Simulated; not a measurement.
**Y2F: density, localisation and related maps**

The calculation's input:

```
crystal:
  lattice:
    - [3.7028198735, 0.0, 0.0]
    - [-1.8514099368, 3.2067360761, 0.0]
    - [0.0, 0.0, 12.2007708992]
  atoms:
    - { symbol: "Y", position: [0.3333333333, 0.6666666667, 0.1504020896] }
    - { symbol: "Y", position: [0.6666666667, 0.3333333333, 0.8495979104] }
    - { symbol: "Y", position: [0.6666666667, 0.3333333333, 0.3866142966] }
    - { symbol: "Y", position: [0.3333333333, 0.6666666667, 0.6133857034] }
    - { symbol: F, position: [0.6666666667, 0.3333333333, 0.0576367728] }
    - { symbol: F, position: [0.3333333333, 0.6666666667, 0.9423632272] }
basis:
  ecutwfc: 420
kpoints:
  mp_grid: { grid: [12, 12, 4] }
  band_path:
    path:
      - [[0.0, 0.0, 0.0], [0.5, 0.0, 0.0], [0.33333333, 0.33333333, 0.0], [0.0, 0.0, 0.0], [0.0, 0.0, 0.5], [0.5, 0.0, 0.5], [0.33333333, 0.33333333, 0.5], [0.0, 0.0, 0.5]]
      - [[0.5, 0.0, 0.5], [0.5, 0.0, 0.0]]
      - [[0.33333333, 0.33333333, 0.5], [0.33333333, 0.33333333, 0.0]]
    npoints: 14
hamiltonian:
  xc: pbe
scf:
  occupations: { method: gaussian, width: 0.1 }
  n_extra_bands: 15
output:
  forces: true
  stress: true
  eigenvalues: true
  populations: true
  dos: { projected: true, de: 0.02, nscf_kmesh: { grid: [15, 15, 5] } }
  bader: true
  write_density: true
  write_potential: true
  elf: true
  volumetric_format: npy
```

Launched as:

```sh
dft run input.yaml --threads 1 --pin off --max-ram 2560MiB --backend cpu --events-out ev --progress --plain --runs-dir out
```

Below, planes, directions and counts refer to the conventional cell (a = 3.70 Å, b = 3.70 Å, c = 12.20 Å, α = 90.00°, β = 90.00°, γ = 120.00°).

Space group P-3m1; a generated structure, not necessarily the stable one.

All numbers below come from an electronic-structure code, DFT PBE, scalar-relativistic, plane waves, PAW.

The density is the valence pseudo-density of a PAW calculation; it isn't the true density close to the nuclei.

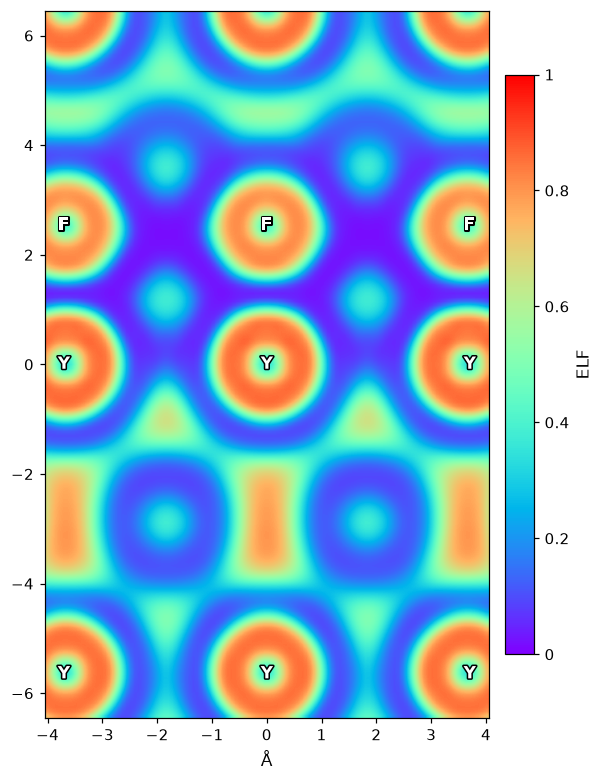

Figure 1. Electron localisation function on the (010) plane of the conventional cell.

**What do the fields say about this system?**

- The section cuts through Y and F sites.
- Y–F (2.54 Å): the ELF is about 0.05 at the midpoint: no shared electron pair shows on this line.
- The ELF has a maximum of about 0.80 in the space between the atoms, on no atom or two-centre bond.
- The features right at Y lie inside the PAW spheres, where the map follows smoothed inner orbitals and isn't to be read closely.

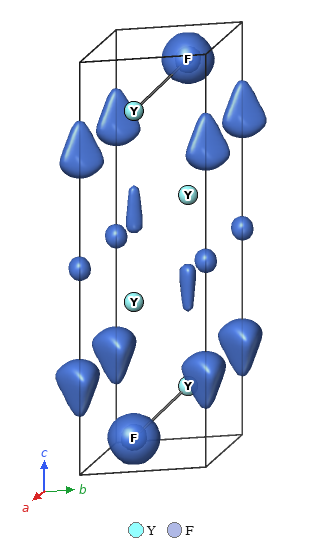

Figure 2. Isosurface of the electron localisation function at 0.75 (blue), seen slightly off an axis. Only the valence region is drawn (cores and ρ < 0.01 e/Å³ removed). Sticks mark near contacts.

**Identify the bonds, lone pairs and shells in this picture.**

At this value the surface marks out two regions wrapped around F (the valence shell of each) and five pockets between the atoms, centred on no nucleus (multi-centre or interstitial), counted in one cell of 6 atoms. Regions shared between cells count once.


Y–F (2.42 Å): the ELF is about 0.10 at the midpoint: no shared electron pair shows on this line.

**Metal or insulator at this level of theory?**

It is metallic or semimetallic at this level of theory: no gap opens.

Time and hardware: the PBE single point behind this (6 atoms in its input) needed 65 s on one thread of Intel Xeon 6975P-C (Granite Rapids), with a peak memory of 0.76 GiB. The host was shared with other jobs. The program was a development build.
